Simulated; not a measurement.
**TmO4: from a guess to a relaxed structure**

The task: take a trial cell of TmO4 to zero force and stress.

Program: an electronic-structure code. Level of theory: DFT PBE, scalar-relativistic, plane waves, PAW; 4f electrons in the core of a trivalent norm-conserving potential. These are calculated values, not measurements.

## Step 1: The starting structure

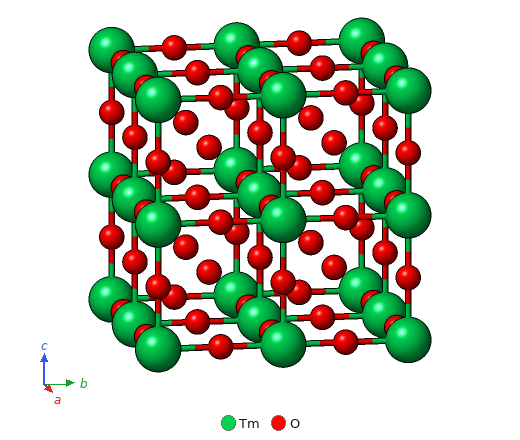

The starting structure, seen slightly off an axis (thulium green, oxygen red). 2×2×2 cells are drawn. Atoms on the faces are drawn again on the opposite ones.

As a file:

```
CELL_PARAMETERS angstrom
3.90285 0.00000 0.00000
0.00000 3.90285 0.00000
0.00000 0.00000 3.90285
ATOMIC_POSITIONS crystal
Tm 0.00000 0.00000 0.00000
O 0.50000 0.00000 0.00000
O 0.00000 0.50000 0.00000
O 0.00000 0.00000 0.50000
O 0.50000 0.50000 0.50000
```

Recipe of the guess: random cell by space group and Wyckoff sites (Pm-3m, No. 221). The dimensions are guesses.

## Step 2: A first look at the guess

The input, input.yaml:

```yaml
crystal:
  lattice:
    - [3.90284534, 0.0, 0.0]
    - [0.0, 3.90284534, 0.0]
    - [0.0, 0.0, 3.90284534]
  atoms:
    - { symbol: Tm, position: [0.0, 0.0, 0.0] }
    - { symbol: O, position: [0.5, 0.0, 0.0] }
    - { symbol: O, position: [0.0, 0.5, 0.0] }
    - { symbol: O, position: [0.0, 0.0, 0.5] }
    - { symbol: O, position: [0.5, 0.5, 0.5] }
basis:
  ecutwfc: 690
kpoints:
  mp_grid: { grid: [4, 4, 4] }
hamiltonian:
  xc: pbe
  pseudopotentials:
    kind: paw
    paw: { Tm: "pseudopotentials/pbe/nc/lanthanide_3plus/Tm.nc.paw" }
scf:
  occupations: { method: gaussian, width: 0.1 }
  lower_state_search: "off"
output:
  forces: true
  stress: true
  eigenvalues: true
```

The run is started by

```bash
> dft run input.yaml --threads 1 --pin off --max-ram 2560MiB --backend cpu --events-out ev --progress --plain --runs-dir out
```

Log (excerpt; [...] marks lines left out):

```text
[...]
SCF converged after 15 iterations
Free energy (F): -3506.573125 eV
[...]
E sigma→0 (E₀):  -3506.552454 eV
Entropy (-TS):   -0.041342 eV (-8.268 meV/atom)
Fermi energy:    4.837938 eV
[...]
--- Forces (eV/Å), atoms counted from 1 ---
  atom   1  Tm     0.00000000    -0.00000000     0.00000000
  atom   2  O     -0.00000000    -0.00000000     0.00000000
  atom   3  O      0.00000000    -0.00000000     0.00000000
  atom   4  O      0.00000000     0.00000000     0.00000000
  atom   5  O      0.00000000     0.00000000     0.00000000
[...]
--- Stress (GPa, compression-positive) ---
       28.928068       0.000000       0.000000
        0.000000      28.928068       0.000000
        0.000000       0.000000      28.928068
  P = ⅓ Tr σ = 28.9281 GPa (289.281 kbar)
--- Band table (eV; the first three rows and the last of 10) ---
  k-point 0: bands = ["-42.9471", "-16.6441", "-16.6441", "-16.6441", "-12.4485", "-11.9400", "-11.9400", "-10.4816", "2.7523", "2.7523", "2.7523", "4.0524", "4.0524", "4.0524", "5.1852", "5.1852", "5.1852", "5.2122", "5.2122", "5.2122", "12.4434", "12.4434", "12.4434"]
[...]
```

It took 4.9 s on 1 thread of Intel Xeon at 2.70GHz, shared host; peak memory 0.33 GiB.

Read-out: pressure 28.9 GPa, largest force 0.00 eV/Å, gap on this mesh none (metal). A cheap, loose relaxation comes first.

[end of part 1 of 4]
